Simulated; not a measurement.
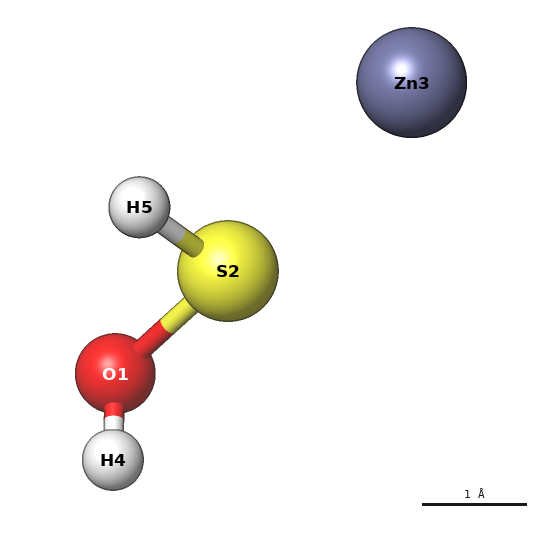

The atoms are numbered. Computed geometry: PBE0-D4/def2-TZVP optimisation. No frequency run is at hand to confirm it as a minimum.

Estimate the angles S2–O1–H4, O1–S2–H5.

| angle | degrees |
| --- | --- |
| S2–O1–H4 | 107.3 |
| O1–S2–H5 | 98.6 |

The PBE0-D4/def2-TZVP run behind this (5 atoms in its input) needed 27 s (wall time) on 2 threads of Arm Neoverse V1. The host was shared, and the program was a development build.
